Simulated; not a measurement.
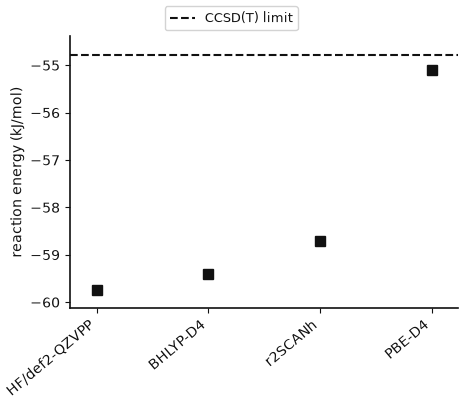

Electronic reaction energy of BSiNH₅Cl (BN[SiH2]Cl) + CH₄O (CO) → CH₅ClOSi (CO[SiH2]Cl) + BNH₄ (BN) (SMILES in brackets) at several levels (functionals in def2-TZVPP unless a basis is named), isolated molecules at PBE0-D4 triple-zeta geometries, minima by their frequencies, no zero-point or thermal terms. The line is frozen-core CCSD(T) at the basis limit (MP2 extrapolated from triple and quadruple zeta, plus CCSD(T) less MP2 in a smaller set). No dispersion term is added to r2SCANh.

**What do zero-point energy and temperature add?**

Zero-point change 1.2 kJ/mol; at 298.15 K and 1 bar the CCSD(T) limit plus thermal terms gives an enthalpy of reaction of −53.5 and a free energy of −52.3 kJ/mol (harmonic PBE0-D4 modes, ideal gas).

**Give the values.**

```
        level  kJ/mol  less CCSD(T) limit
HF/def2-QZVPP   −59.7                −4.9
     BHLYP-D4   −59.4                −4.6
      r2SCANh   −58.7                −3.9
       PBE-D4   −55.1                −0.3
CCSD(T) limit   −54.8                 0.0
```

Caveats: one conformer of each flexible molecule.
